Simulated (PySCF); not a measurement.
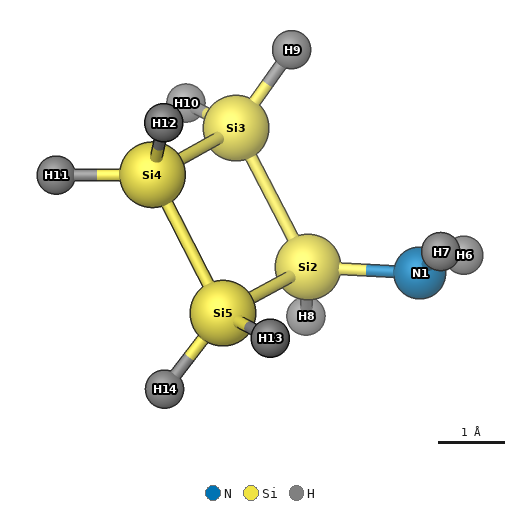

Fig. 1: The structure as given in the input (ball-and-stick view, seen at a tilt; atoms are numbered from 1 in the order of the input).

NMR shielding calculation, with input and output: Si₄NH₉

Si₄NH₉, SMILES N[SiH]1[SiH2][SiH2][SiH2]1, computed with GIAO OLYP/3-21G NMR shielding, non-relativistic, gas phase (PySCF 2.14.0).

The geometry comes from this level: GFN2-xTB. It belongs to a series of runs on one base structure; here: OLYP/3-21G; guess vsap. Figures and captions count atoms from 1; the log counts them from 0 in places.

Input
```
{"job": {"kind": "nmr", "xc": "OLYP", "basis": "3-21G", "pop": false, "scf": {"guess": "vsap"}}, "charge": 0, "multiplicity": 1}
N      2.114925    -1.383889     0.201897
Si     0.880298    -0.589750    -0.722545
Si     0.379702     1.688920    -0.289952
Si    -1.748906     1.048179     0.487509
Si    -1.260901    -1.212065     0.040233
H      3.081557    -1.208000    -0.021208
H      2.011145    -1.438327     1.201871
H      1.322081    -0.920241    -2.087555
H      1.231909     2.389309     0.686724
H      0.403442     2.612610    -1.433237
H     -2.901173     1.621688    -0.221538
H     -2.042283     1.378950     1.889836
H     -1.333614    -2.126588     1.189933
H     -2.138860    -1.861267    -0.944136
```

The first line tells a small driver script what to run in PySCF; the rest is the geometry in Å.

Run on 1 CPU thread, shared host.

Launch command:
```bash
OMP_NUM_THREADS=1 python <driver script> task.json out
```

The program's output
```
final grid: 107048 points
cycle   1  E = -1208.2118037942  dE =  2.569e+00  |g| = 2.671e+00  |ddm| = 9.470e+00
cycle   2  E = -1188.8815522538  dE =  1.933e+01  |g| = 7.379e+00  |ddm| = 1.290e+01
cycle   3  E = -1209.3363725104  dE = -2.045e+01  |g| = 3.023e+00  |ddm| = 8.605e+00
cycle   4  E = -1211.0059830916  dE = -1.670e+00  |g| = 1.314e+00  |ddm| = 2.536e+00
cycle   5  E = -1211.4718802476  dE = -4.659e-01  |g| = 6.507e-01  |ddm| = 3.095e+00
cycle   6  E = -1211.6109787322  dE = -1.391e-01  |g| = 1.264e-01  |ddm| = 1.267e+00
cycle   7  E = -1211.6160391319  dE = -5.060e-03  |g| = 6.570e-02  |ddm| = 3.121e-01
cycle   8  E = -1211.6174451911  dE = -1.406e-03  |g| = 1.715e-02  |ddm| = 1.738e-01
cycle   9  E = -1211.6175551863  dE = -1.100e-04  |g| = 4.912e-03  |ddm| = 4.600e-02
cycle  10  E = -1211.6175646783  dE = -9.492e-06  |g| = 1.328e-03  |ddm| = 1.281e-02
cycle  11  E = -1211.6175653466  dE = -6.684e-07  |g| = 1.789e-04  |ddm| = 3.050e-03
cycle  12  E = -1211.6175653631  dE = -1.647e-08  |g| = 2.819e-05  |ddm| = 5.492e-04
cycle  13  E = -1211.6175653634  dE = -3.492e-10  |g| = 1.117e-05  |ddm| = 1.036e-04
converged SCF energy = -1211.6175653634

GIAO shielding tensors (ppm)
atom      isotropic    diamagn.    paramagn.     s11        s22        s33       span
  0 N      270.622     317.763     -47.141    234.258    251.724    325.883     91.625
  1 Si     436.740     870.752    -434.012    367.334    458.640    484.245    116.912
  2 Si     505.729     875.172    -369.443    450.322    498.668    568.198    117.876
  3 Si     526.607     874.715    -348.108    501.634    515.014    563.173     61.539
  4 Si     496.011     874.978    -378.968    433.362    490.014    564.656    131.293
  5 H       34.320      30.156       4.164     25.586     29.938     47.437     21.851
  6 H       34.571      30.861       3.710     25.506     33.958     44.248     18.743
  7 H       27.585      29.812      -2.226     23.406     26.610     32.741      9.335
  8 H       29.486      30.748      -1.262     25.827     26.941     35.691      9.863
  9 H       29.546      30.799      -1.253     25.824     26.863     35.951     10.127
 10 H       29.935      30.101      -0.166     26.452     26.766     36.586     10.134
 11 H       29.773      30.044      -0.271     26.393     26.608     36.317      9.923
 12 H       29.120      30.116      -0.996     25.183     26.727     35.449     10.266
 13 H       29.269      30.087      -0.818     25.422     26.654     35.729     10.307
```

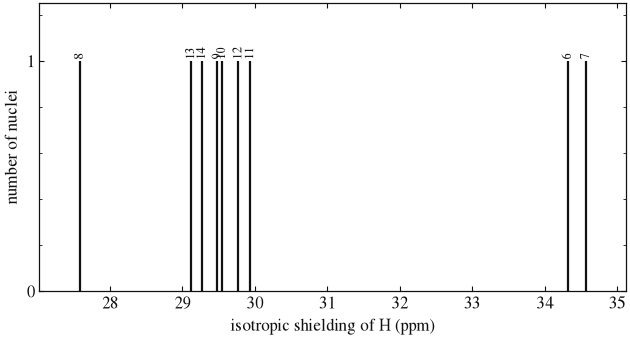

Fig. 2: Isotropic shieldings of the hydrogen nuclei in this fixed geometry, labelled by atom number; shielding grows to the right, so chemical shift grows to the left. The least shielded is H8 (27.6 ppm), the most shielded H7 (34.6 ppm).

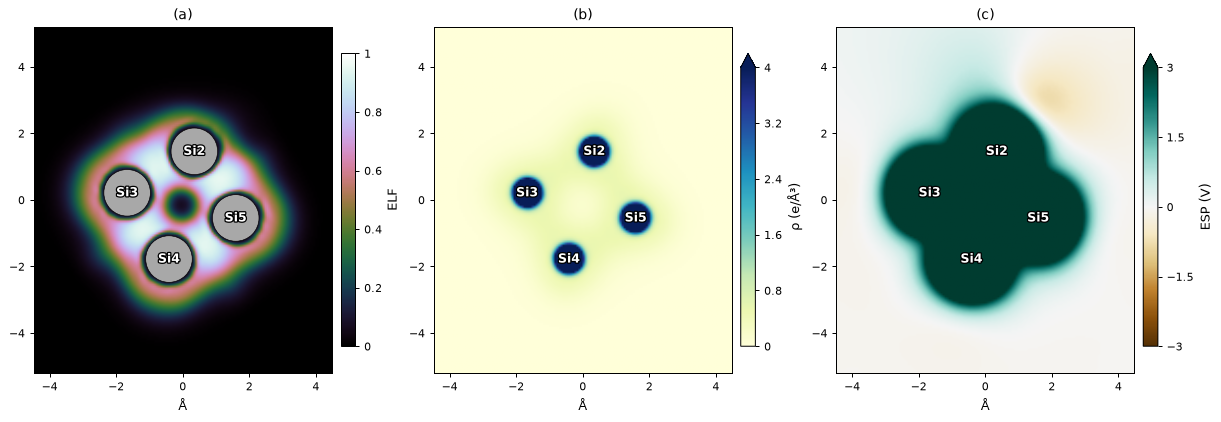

Fig. 3: (a) ELF; (b) total electron density; (c) molecular electrostatic potential on the plane of atoms Si2, Si5 and Si4. Grey discs, where drawn, cover atomic cores. The section cuts through Si sites.

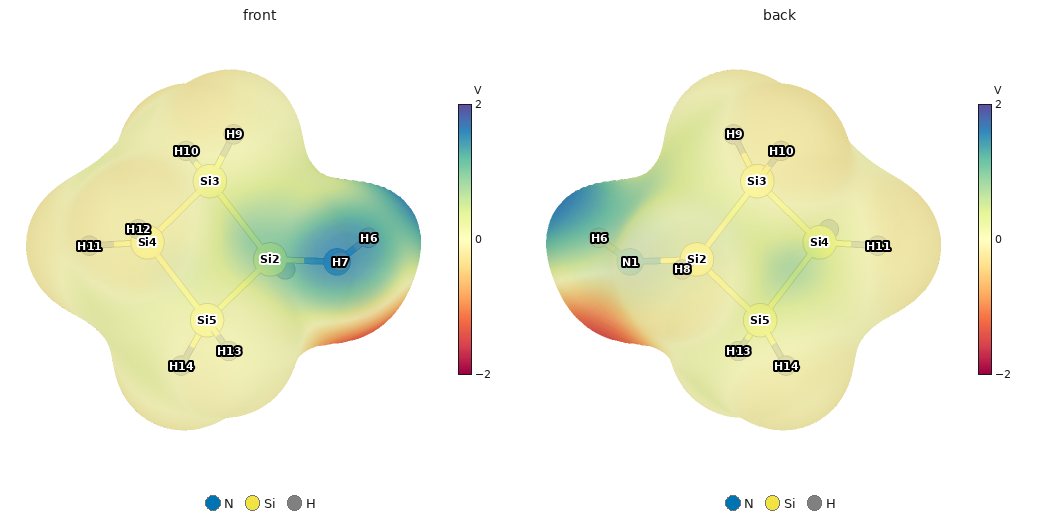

Fig. 4: The electrostatic potential painted on the density surface at 0.001 e/bohr³, seen at a tilt and from behind; red is negative and blue positive. A positive charge is drawn to the negative regions and a negative charge to the positive ones. Its dipole moment is 1.73 D.

Results in brief

```tsv
quantity	value
outcome	converged
total energy	−1211.617565 hartree
HOMO	−5.04 eV
LUMO	−1.37 eV
dipole moment	1.73 D
isotropic shielding, N	270.6 ppm
isotropic shielding, Si	436.7 to 526.6 ppm
isotropic shielding, H	27.6 to 34.6 ppm
wall time	12 s
peak memory	0.39 GiB
```

Settings chosen away from the usual ones: OLYP/3-21G; guess vsap.

Hardware used: one thread of Arm Neoverse V2. The machine was shared with other jobs.
